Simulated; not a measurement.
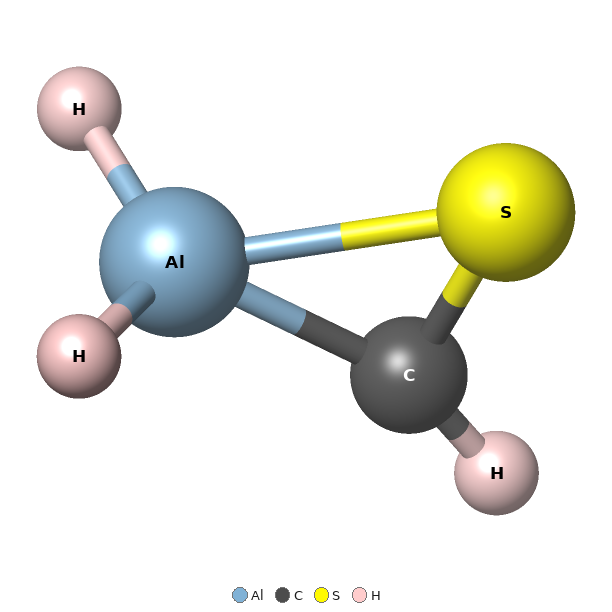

The picture shows the input geometry.

Input file:

```yaml
crystal:
  periodic: [false, false, false]
  atoms:
    - {symbol: Al, position_ang: [-0.637239, 0.033540, -0.618292]}
    - {symbol: C, position_ang: [0.959882, -0.231858, 0.484234]}
    - {symbol: S, position_ang: [0.081101, 0.568818, 1.607092]}
    - {symbol: H, position_ang: [-1.686044, -1.149249, -0.656911]}
    - {symbol: H, position_ang: [-0.642577, 1.288467, -1.580365]}
    - {symbol: H, position_ang: [1.966977, -0.573718, 0.717941]}
basis:
  gaussian: {orbitals: def2-SVP}
hamiltonian: {xc: {name: PBE}}
correlation: {method: rpa}
md: {timestep: 0.5 fs, n_steps: 50, ensemble: nve, temperature: 300, initial_velocities: maxwell_boltzmann, seed: 179}
```

It was started with:

```sh
dft run in.yaml --threads 2 --pin off --events-out ev --progress --plain --max-ram 4352MiB
```

Result:

```
Error: forces are implemented only for Hartree–Fock and Kohn–Sham states of molecules, for MP2, coupled cluster and FCI on these and for active spaces without a correction or with SC-NEVPT2: ask for no forces
```

The program refused the input.

Timing: the calculation behind this (6 atoms in its input) lasted 0.05 s of wall time on 2 threads of Arm Neoverse N1. The host was shared, so the time is rough. The program was a development build.
